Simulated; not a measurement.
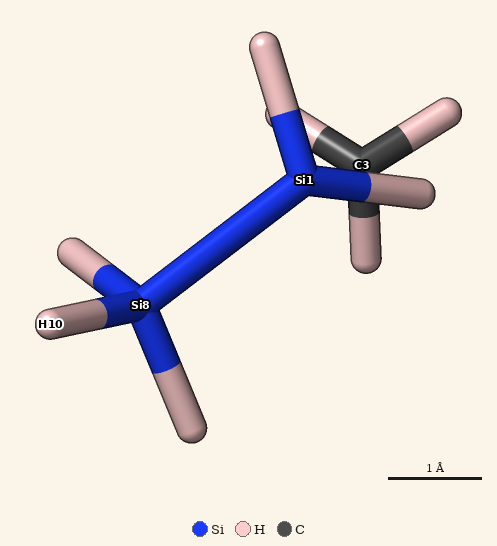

**Figure 1.** The starting structure (stick view, seen at a tilt; atoms are numbered from 1 in the order of the input). Bond lengths as drawn: C–H 1.10 Å, H–Si 1.49 to 1.53 Å and Si–Si 2.35 Å.

Molecular dynamics, with input and output: CH8Si2 (part 1 of 3)

CH8Si2, computed with RKS B3LYP-D4/def2-SVP.

It belongs to a series of runs on one base structure; here: dynamics from the highest image of the converged band. Figures and captions count atoms from 1; the log counts them from 0 in places.

### What the program printed
```
Engine: dft, aarch64-unknown-linux-gnu
Functional definition: B3LYP
  parameter a0 = 0.2
  parameter ax = 0.72
  parameter ac = 0.81
  exchange = (1 - a0 - ax)*slater_x + ax*b88_x + a0*exact_x
  correlation = (1 - ac)*vwn_rpa_c + ac*lyp_c
957 factors; integrals over basis functions are off by at most 3.6e-4 eV
mean field evaluation 1: about -16909.0046 eV, gradient 4.7e1 eV
mean field evaluation 2: about -16897.4083 eV, gradient 7.1e1 eV
mean field evaluation 4: about -16915.1548 eV, gradient 4.7e0 eV
mean field evaluation 8: about -16915.2547 eV, gradient 5.5e-2 eV
mean field -16915.25475783 eV, -621.6241467787 hartree, gradient 6.2e-5 eV, S^2 0.000000; 0 other end points of the search recorded, 0 dependent functions left out
the calculation of the forces begins
reference -16915.25502349 eV, -621.6241565415 hartree; 21, 21 occupied and 69, 69 virtual orbitals, 957 factors
md step     0: t =     0.00 fs  T =   100.0 K  F+E_penalty+E_count = -16915.61871733 eV  E_kin = 0.116334 eV  conserved = -16915.50238333 eV  (23 SCF iters)
these checks for a lower state are left out or cut short: starts, cluster_reference, orbital_swaps, neighbouring_geometries, increment
957 factors; integrals over basis functions are off by at most 3.7e-4 eV
mean field evaluation 16: about -16915.2509 eV, gradient 4.6e-1 eV
mean field -16915.25159618 eV, -621.6240305902 hartree, gradient 2.1e-5 eV, S^2 0.000000; 0 other end points of the search recorded, 0 dependent functions left out
the calculation of the forces begins
reference -16915.25186168 eV, -621.6240403472 hartree; 21, 21 occupied and 69, 69 virtual orbitals, 957 factors
md step     1: t =     0.50 fs  T =    97.9 K  F+E_penalty+E_count = -16915.61627285 eV  E_kin = 0.113921 eV  conserved = -16915.50235175 eV  (22 SCF iters)
[... from here on the SCF iterations and repeated set-up lines of each step are left out, up to the last step ...]
md step     2: t =     1.00 fs  T =    92.1 K  F+E_penalty+E_count = -16915.60934570 eV  E_kin = 0.107086 eV  conserved = -16915.50225931 eV  (22 SCF iters)
md step     3: t =     1.50 fs  T =    83.6 K  F+E_penalty+E_count = -16915.59940108 eV  E_kin = 0.097270 eV  conserved = -16915.50213135 eV  (22 SCF iters)
md step     4: t =     2.00 fs  T =    74.3 K  F+E_penalty+E_count = -16915.58846013 eV  E_kin = 0.086458 eV  conserved = -16915.50200218 eV  (22 SCF iters)
md step     5: t =     2.50 fs  T =    65.9 K  F+E_penalty+E_count = -16915.57855997 eV  E_kin = 0.076655 eV  conserved = -16915.50190526 eV  (22 SCF iters)
md step     6: t =     3.00 fs  T =    59.6 K  F+E_penalty+E_count = -16915.57122884 eV  E_kin = 0.069365 eV  conserved = -16915.50186355 eV  (22 SCF iters)
md step     7: t =     3.50 fs  T =    56.1 K  F+E_penalty+E_count = -16915.56712698 eV  E_kin = 0.065244 eV  conserved = -16915.50188311 eV  (22 SCF iters)
md step     8: t =     4.00 fs  T =    55.0 K  F+E_penalty+E_count = -16915.56595306 eV  E_kin = 0.064001 eV  conserved = -16915.50195190 eV  (22 SCF iters)
md step     9: t =     4.50 fs  T =    55.5 K  F+E_penalty+E_count = -16915.56663476 eV  E_kin = 0.064591 eV  conserved = -16915.50204402 eV  (22 SCF iters)
md step    10: t =     5.00 fs  T =    56.4 K  F+E_penalty+E_count = -16915.56773601 eV  E_kin = 0.065608 eV  conserved = -16915.50212793 eV  (22 SCF iters)
md step    11: t =     5.50 fs  T =    56.5 K  F+E_penalty+E_count = -16915.56795024 eV  E_kin = 0.065774 eV  conserved = -16915.50217646 eV  (22 SCF iters)
md step    12: t =     6.00 fs  T =    55.3 K  F+E_penalty+E_count = -16915.56652357 eV  E_kin = 0.064348 eV  conserved = -16915.50217545 eV  (22 SCF iters)
md step    13: t =     6.50 fs  T =    52.7 K  F+E_penalty+E_count = -16915.56346932 eV  E_kin = 0.061340 eV  conserved = -16915.50212955 eV  (22 SCF iters)
md step    14: t =     7.00 fs  T =    49.4 K  F+E_penalty+E_count = -16915.55949414 eV  E_kin = 0.057434 eV  conserved = -16915.50206003 eV  (22 SCF iters)
md step    15: t =     7.50 fs  T =    46.1 K  F+E_penalty+E_count = -16915.55566377 eV  E_kin = 0.053667 eV  conserved = -16915.50199675 eV  (22 SCF iters)
md step    16: t =     8.00 fs  T =    43.8 K  F+E_penalty+E_count = -16915.55294580 eV  E_kin = 0.050981 eV  conserved = -16915.50196449 eV  (22 SCF iters)
md step    17: t =     8.50 fs  T =    42.9 K  F+E_penalty+E_count = -16915.55183655 eV  E_kin = 0.049866 eV  conserved = -16915.50197034 eV  (22 SCF iters)
md step    18: t =     9.00 fs  T =    43.2 K  F+E_penalty+E_count = -16915.55224730 eV  E_kin = 0.050245 eV  conserved = -16915.50200183 eV  (22 SCF iters)
md step    19: t =     9.50 fs  T =    44.4 K  F+E_penalty+E_count = -16915.55368902 eV  E_kin = 0.051654 eV  conserved = -16915.50203502 eV  (22 SCF iters)
md step    20: t =    10.00 fs  T =    46.1 K  F+E_penalty+E_count = -16915.55564591 eV  E_kin = 0.053600 eV  conserved = -16915.50204568 eV  (25 SCF iters)
md step    21: t =    10.50 fs  T =    48.1 K  F+E_penalty+E_count = -16915.55795200 eV  E_kin = 0.055932 eV  conserved = -16915.50202012 eV  (22 SCF iters)
md step    22: t =    11.00 fs  T =    50.8 K  F+E_penalty+E_count = -16915.56100369 eV  E_kin = 0.059043 eV  conserved = -16915.50196089 eV  (23 SCF iters)
md step    23: t =    11.50 fs  T =    54.9 K  F+E_penalty+E_count = -16915.56572749 eV  E_kin = 0.063843 eV  conserved = -16915.50188408 eV  (23 SCF iters)
md step    24: t =    12.00 fs  T =    61.5 K  F+E_penalty+E_count = -16915.57332795 eV  E_kin = 0.071514 eV  conserved = -16915.50181434 eV  (23 SCF iters)
md step    25: t =    12.50 fs  T =    71.5 K  F+E_penalty+E_count = -16915.58490536 eV  E_kin = 0.083130 eV  conserved = -16915.50177512 eV  (22 SCF iters)
md step    26: t =    13.00 fs  T =    85.4 K  F+E_penalty+E_count = -16915.60108078 eV  E_kin = 0.099299 eV  conserved = -16915.50178219 eV  (22 SCF iters)
md step    27: t =    13.50 fs  T =   103.1 K  F+E_penalty+E_count = -16915.62175455 eV  E_kin = 0.119918 eV  conserved = -16915.50183620 eV  (22 SCF iters)
md step    28: t =    14.00 fs  T =   123.9 K  F+E_penalty+E_count = -16915.64609588 eV  E_kin = 0.144174 eV  conserved = -16915.50192167 eV  (23 SCF iters)
md step    29: t =    14.50 fs  T =   146.8 K  F+E_penalty+E_count = -16915.67278328 eV  E_kin = 0.170772 eV  conserved = -16915.50201176 eV  (23 SCF iters)
md step    30: t =    15.00 fs  T =   170.5 K  F+E_penalty+E_count = -16915.70043255 eV  E_kin = 0.198358 eV  conserved = -16915.50207495 eV  (23 SCF iters)
md step    31: t =    15.50 fs  T =   194.3 K  F+E_penalty+E_count = -16915.72809438 eV  E_kin = 0.226009 eV  conserved = -16915.50208499 eV  (23 SCF iters)
md step    32: t =    16.00 fs  T =   218.0 K  F+E_penalty+E_count = -16915.75567197 eV  E_kin = 0.253644 eV  conserved = -16915.50202780 eV  (24 SCF iters)
md step    33: t =    16.50 fs  T =   242.6 K  F+E_penalty+E_count = -16915.78413164 eV  E_kin = 0.282223 eV  conserved = -16915.50190874 eV  (24 SCF iters)
md step    34: t =    17.00 fs  T =   269.6 K  F+E_penalty+E_count = -16915.81541445 eV  E_kin = 0.313661 eV  conserved = -16915.50175300 eV  (24 SCF iters)
md step    35: t =    17.50 fs  T =   301.2 K  F+E_penalty+E_count = -16915.85204052 eV  E_kin = 0.350440 eV  conserved = -16915.50160025 eV  (24 SCF iters, 3 dispersion substeps)
md step    36: t =    18.00 fs  T =   339.5 K  F+E_penalty+E_count = -16915.89649402 eV  E_kin = 0.395001 eV  conserved = -16915.50149288 eV  (24 SCF iters, 3 dispersion substeps)
md step    37: t =    18.50 fs  T =   386.1 K  F+E_penalty+E_count = -16915.95057312 eV  E_kin = 0.449111 eV  conserved = -16915.50146181 eV  (24 SCF iters, 3 dispersion substeps)
md step    38: t =    19.00 fs  T =   441.3 K  F+E_penalty+E_count = -16916.01492278 eV  E_kin = 0.513407 eV  conserved = -16915.50151593 eV  (24 SCF iters, 3 dispersion substeps)
md step    39: t =    19.50 fs  T =   504.8 K  F+E_penalty+E_count = -16916.08890960 eV  E_kin = 0.587269 eV  conserved = -16915.50164034 eV  (24 SCF iters, 3 dispersion substeps)
md step    40: t =    20.00 fs  T =   575.1 K  F+E_penalty+E_count = -16916.17086189 eV  E_kin = 0.669058 eV  conserved = -16915.50180415 eV  (24 SCF iters, 3 dispersion substeps)
md step    41: t =    20.50 fs  T =   650.4 K  F+E_penalty+E_count = -16916.25855525 eV  E_kin = 0.756581 eV  conserved = -16915.50197380 eV  (23 SCF iters, 3 dispersion substeps)
md step    42: t =    21.00 fs  T =   728.6 K  F+E_penalty+E_count = -16916.34974316 eV  E_kin = 0.847618 eV  conserved = -16915.50212489 eV  (25 SCF iters, 3 dispersion substeps)
md step    43: t =    21.50 fs  T =   808.3 K  F+E_penalty+E_count = -16916.44255165 eV  E_kin = 0.940305 eV  conserved = -16915.50224673 eV  (23 SCF iters, 3 dispersion substeps)
md step    44: t =    22.00 fs  T =   888.2 K  F+E_penalty+E_count = -16916.53565258 eV  E_kin = 1.033310 eV  conserved = -16915.50234250 eV  (23 SCF iters, 3 dispersion substeps)
md step    45: t =    22.50 fs  T =   967.7 K  F+E_penalty+E_count = -16916.62820991 eV  E_kin = 1.125784 eV  conserved = -16915.50242557 eV  (22 SCF iters, 3 dispersion substeps)
md step    46: t =    23.00 fs  T =  1046.2 K  F+E_penalty+E_count = -16916.71965055 eV  E_kin = 1.217135 eV  conserved = -16915.50251531 eV  (22 SCF iters, 3 dispersion substeps)
md step    47: t =    23.50 fs  T =  1123.3 K  F+E_penalty+E_count = -16916.80936177 eV  E_kin = 1.306738 eV  conserved = -16915.50262362 eV  (22 SCF iters, 3 dispersion substeps)
md step    48: t =    24.00 fs  T =  1198.0 K  F+E_penalty+E_count = -16916.89647404 eV  E_kin = 1.393720 eV  conserved = -16915.50275394 eV  (22 SCF iters, 3 dispersion substeps)
md step    49: t =    24.50 fs  T =  1269.5 K  F+E_penalty+E_count = -16916.97978809 eV  E_kin = 1.476889 eV  conserved = -16915.50289941 eV  (22 SCF iters, 3 dispersion substeps)
md step    50: t =    25.00 fs  T =  1336.5 K  F+E_penalty+E_count = -16917.05785696 eV  E_kin = 1.554813 eV  conserved = -16915.50304427 eV  (22 SCF iters, 3 dispersion substeps)
md step    51: t =    25.50 fs  T =  1397.7 K  F+E_penalty+E_count = -16917.12920235 eV  E_kin = 1.626032 eV  conserved = -16915.50317027 eV  (22 SCF iters, 3 dispersion substeps)
md step    52: t =    26.00 fs  T =  1452.1 K  F+E_penalty+E_count = -16917.19258712 eV  E_kin = 1.689326 eV  conserved = -16915.50326141 eV  (22 SCF iters, 3 dispersion substeps)
md step    53: t =    26.50 fs  T =  1499.1 K  F+E_penalty+E_count = -16917.24725206 eV  E_kin = 1.743942 eV  conserved = -16915.50330973 eV  (22 SCF iters, 3 dispersion substeps)
md step    54: t =    27.00 fs  T =  1538.4 K  F+E_penalty+E_count = -16917.29303015 eV  E_kin = 1.789711 eV  conserved = -16915.50331912 eV  (23 SCF iters, 3 dispersion substeps)
md step    55: t =    27.50 fs  T =  1570.5 K  F+E_penalty+E_count = -16917.33028709 eV  E_kin = 1.826984 eV  conserved = -16915.50330322 eV  (23 SCF iters, 3 dispersion substeps)
md step    56: t =    28.00 fs  T =  1595.8 K  F+E_penalty+E_count = -16917.35971194 eV  E_kin = 1.856431 eV  conserved = -16915.50328047 eV  (23 SCF iters, 3 dispersion substeps)
md step    57: t =    28.50 fs  T =  1615.0 K  F+E_penalty+E_count = -16917.38202294 eV  E_kin = 1.878752 eV  conserved = -16915.50327074 eV  (23 SCF iters, 3 dispersion substeps)
md step    58: t =    29.00 fs  T =  1628.4 K  F+E_penalty+E_count = -16917.39766664 eV  E_kin = 1.894380 eV  conserved = -16915.50328618 eV  (23 SCF iters, 3 dispersion substeps)
md step    59: t =    29.50 fs  T =  1636.1 K  F+E_penalty+E_count = -16917.40664164 eV  E_kin = 1.903319 eV  conserved = -16915.50332304 eV  (23 SCF iters, 3 dispersion substeps)
md step    60: t =    30.00 fs  T =  1637.7 K  F+E_penalty+E_count = -16917.40855685 eV  E_kin = 1.905193 eV  conserved = -16915.50336434 eV  (23 SCF iters, 3 dispersion substeps)
md step    61: t =    30.50 fs  T =  1632.8 K  F+E_penalty+E_count = -16917.40291148 eV  E_kin = 1.899528 eV  conserved = -16915.50338380 eV  (23 SCF iters, 3 dispersion substeps)
md step    62: t =    31.00 fs  T =  1621.3 K  F+E_penalty+E_count = -16917.38950123 eV  E_kin = 1.886142 eV  conserved = -16915.50335874 eV  (23 SCF iters, 3 dispersion substeps)
md step    63: t =    31.50 fs  T =  1603.6 K  F+E_penalty+E_count = -16917.36877867 eV  E_kin = 1.865500 eV  conserved = -16915.50327877 eV  (23 SCF iters, 3 dispersion substeps)
md step    64: t =    32.00 fs  T =  1580.7 K  F+E_penalty+E_count = -16917.34202268 eV  E_kin = 1.838872 eV  conserved = -16915.50315115 eV  (23 SCF iters, 3 dispersion substeps)
md step    65: t =    32.50 fs  T =  1554.3 K  F+E_penalty+E_count = -16917.31123628 eV  E_kin = 1.808237 eV  conserved = -16915.50299914 eV  (24 SCF iters, 3 dispersion substeps)
md step    66: t =    33.00 fs  T =  1526.6 K  F+E_penalty+E_count = -16917.27879037 eV  E_kin = 1.775935 eV  conserved = -16915.50285527 eV  (23 SCF iters, 3 dispersion substeps)
md step    67: t =    33.50 fs  T =  1499.3 K  F+E_penalty+E_count = -16917.24691768 eV  E_kin = 1.744166 eV  conserved = -16915.50275191 eV  (23 SCF iters, 3 dispersion substeps)
md step    68: t =    34.00 fs  T =  1473.8 K  F+E_penalty+E_count = -16917.21720824 eV  E_kin = 1.714498 eV  conserved = -16915.50271066 eV  (23 SCF iters, 3 dispersion substeps)
md step    69: t =    34.50 fs  T =  1450.6 K  F+E_penalty+E_count = -16917.19026764 eV  E_kin = 1.687532 eV  conserved = -16915.50273596 eV  (23 SCF iters, 3 dispersion substeps)
md step    70: t =    35.00 fs  T =  1429.4 K  F+E_penalty+E_count = -16917.16564535 eV  E_kin = 1.662832 eV  conserved = -16915.50281339 eV  (23 SCF iters, 3 dispersion substeps)
md step    71: t =    35.50 fs  T =  1409.0 K  F+E_penalty+E_count = -16917.14205751 eV  E_kin = 1.639142 eV  conserved = -16915.50291549 eV  (23 SCF iters, 3 dispersion substeps)
md step    72: t =    36.00 fs  T =  1388.1 K  F+E_penalty+E_count = -16917.11782543 eV  E_kin = 1.614816 eV  conserved = -16915.50300938 eV  (23 SCF iters, 3 dispersion substeps)
md step    73: t =    36.50 fs  T =  1365.3 K  F+E_penalty+E_count = -16917.09139742 eV  E_kin = 1.588331 eV  conserved = -16915.50306638 eV  (23 SCF iters, 3 dispersion substeps)
md step    74: t =    37.00 fs  T =  1339.9 K  F+E_penalty+E_count = -16917.06180917 eV  E_kin = 1.558740 eV  conserved = -16915.50306956 eV  (23 SCF iters, 3 dispersion substeps)
md step    75: t =    37.50 fs  T =  1311.7 K  F+E_penalty+E_count = -16917.02897079 eV  E_kin = 1.525956 eV  conserved = -16915.50301524 eV  (23 SCF iters, 3 dispersion substeps)
md step    76: t =    38.00 fs  T =  1281.5 K  F+E_penalty+E_count = -16916.99373101 eV  E_kin = 1.490816 eV  conserved = -16915.50291477 eV  (23 SCF iters, 3 dispersion substeps)
md step    77: t =    38.50 fs  T =  1250.6 K  F+E_penalty+E_count = -16916.95771327 eV  E_kin = 1.454925 eV  conserved = -16915.50278781 eV  (23 SCF iters, 3 dispersion substeps)
md step    78: t =    39.00 fs  T =  1220.9 K  F+E_penalty+E_count = -16916.92299429 eV  E_kin = 1.420335 eV  conserved = -16915.50265924 eV  (23 SCF iters, 3 dispersion substeps)
md step    79: t =    39.50 fs  T =  1194.1 K  F+E_penalty+E_count = -16916.89171819 eV  E_kin = 1.389167 eV  conserved = -16915.50255159 eV  (23 SCF iters, 3 dispersion substeps)
md step    80: t =    40.00 fs  T =  1171.9 K  F+E_penalty+E_count = -16916.86575541 eV  E_kin = 1.363278 eV  conserved = -16915.50247730 eV  (23 SCF iters, 3 dispersion substeps)
md step    81: t =    40.50 fs  T =  1155.3 K  F+E_penalty+E_count = -16916.84648251 eV  E_kin = 1.344039 eV  conserved = -16915.50244314 eV  (23 SCF iters, 3 dispersion substeps)
md step    82: t =    41.00 fs  T =  1145.2 K  F+E_penalty+E_count = -16916.83466466 eV  E_kin = 1.332213 eV  conserved = -16915.50245213 eV  (23 SCF iters, 3 dispersion substeps)
md step    83: t =    41.50 fs  T =  1141.4 K  F+E_penalty+E_count = -16916.83039208 eV  E_kin = 1.327885 eV  conserved = -16915.50250696 eV  (23 SCF iters, 3 dispersion substeps)
md step    84: t =    42.00 fs  T =  1143.6 K  F+E_penalty+E_count = -16916.83302648 eV  E_kin = 1.330417 eV  conserved = -16915.50260901 eV  (23 SCF iters, 3 dispersion substeps)
md step    85: t =    42.50 fs  T =  1150.5 K  F+E_penalty+E_count = -16916.84117971 eV  E_kin = 1.338426 eV  conserved = -16915.50275341 eV  (23 SCF iters, 3 dispersion substeps)
md step    86: t =    43.00 fs  T =  1160.3 K  F+E_penalty+E_count = -16916.85279398 eV  E_kin = 1.349869 eV  conserved = -16915.50292477 eV  (24 SCF iters, 3 dispersion substeps)
md step    87: t =    43.50 fs  T =  1171.0 K  F+E_penalty+E_count = -16916.86537510 eV  E_kin = 1.362275 eV  conserved = -16915.50310035 eV  (22 SCF iters, 3 dispersion substeps)
md step    88: t =    44.00 fs  T =  1180.3 K  F+E_penalty+E_count = -16916.87634137 eV  E_kin = 1.373086 eV  conserved = -16915.50325521 eV  (22 SCF iters, 3 dispersion substeps)
md step    89: t =    44.50 fs  T =  1186.3 K  F+E_penalty+E_count = -16916.88339369 eV  E_kin = 1.380022 eV  conserved = -16915.50337200 eV  (23 SCF iters, 3 dispersion substeps)
md step    90: t =    45.00 fs  T =  1187.4 K  F+E_penalty+E_count = -16916.88479373 eV  E_kin = 1.381355 eV  conserved = -16915.50343909 eV  (22 SCF iters, 3 dispersion substeps)
md step    91: t =    45.50 fs  T =  1182.9 K  F+E_penalty+E_count = -16916.87953027 eV  E_kin = 1.376075 eV  conserved = -16915.50345537 eV  (23 SCF iters, 3 dispersion substeps)
md step    92: t =    46.00 fs  T =  1172.5 K  F+E_penalty+E_count = -16916.86737814 eV  E_kin = 1.363960 eV  conserved = -16915.50341848 eV  (23 SCF iters, 3 dispersion substeps)
md step    93: t =    46.50 fs  T =  1156.7 K  F+E_penalty+E_count = -16916.84893002 eV  E_kin = 1.345601 eV  conserved = -16915.50332888 eV  (22 SCF iters, 3 dispersion substeps)
md step    94: t =    47.00 fs  T =  1136.7 K  F+E_penalty+E_count = -16916.82560334 eV  E_kin = 1.322414 eV  conserved = -16915.50318905 eV  (23 SCF iters, 3 dispersion substeps)
md step    95: t =    47.50 fs  T =  1114.6 K  F+E_penalty+E_count = -16916.79961338 eV  E_kin = 1.296608 eV  conserved = -16915.50300583 eV  (23 SCF iters, 3 dispersion substeps)
```

The B3LYP-D4/def2-SVP dynamics run behind this (11 atoms in its input) needed 5.9 min of wall time on 2 threads of Arm Neoverse V1, with a peak memory of 0.17 GiB. The command was `dft run input.yaml --threads 2 --pin off --max-ram 3072MiB --backend cpu --events-out ev --progress --plain --runs-dir out`. The host was shared, so the time is rough. The program was a development build.
